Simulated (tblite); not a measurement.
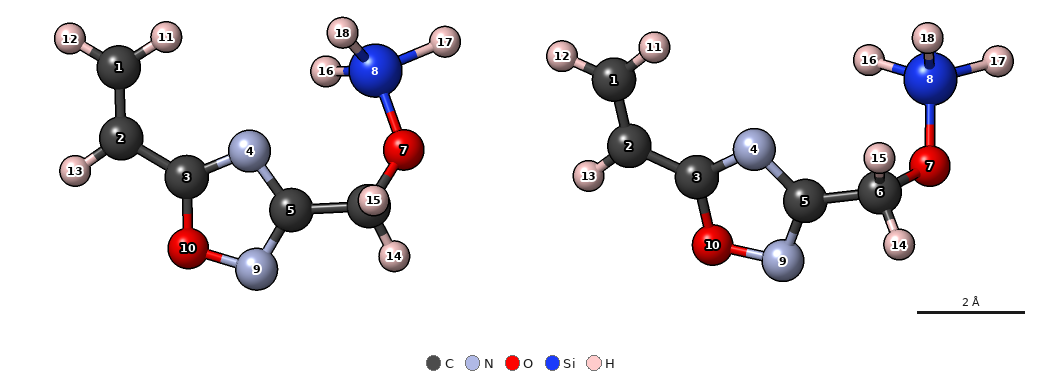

Two geometries of C5H8N2O2Si, drawn at one scale. One is the start of a relaxation, the other its converged end. Style: ball-and-stick. Shown face on.

Computed with GFN2-xTB geometry optimisation, gas phase (tblite 0.8.0). 

Q: Which one is relaxed?

A: The left one is the relaxed one. The energy falls by 8.86 kcal/mol in 142 geometry steps. The largest move after the best rigid fit is that of H18, 1.22 Å. By element the largest moves are H 1.22 Å, Si 0.69 Å, C 0.60 Å, O 0.51 Å, N 0.47 Å. Near-neighbour distances that change, for instance: C3–O10 1.384 → 1.341 Å, O7–Si8 1.670 → 1.627 Å, C6–O7 1.426 → 1.384 Å, C2–C3 1.402 → 1.440 Å. Among the angles between lasting bonds that change: O7–Si8–H17 108.9° → 96.4°, C6–O7–Si8 118.8° → 130.6°, H17–Si8–H18 109.0° → 113.1°. Among other motions, torsion angles change about C5–C6 by about 50°, C6–O7 by about 45°. Cost: 2.1 s on 1 thread of Arm Neoverse N1, on a shared host.
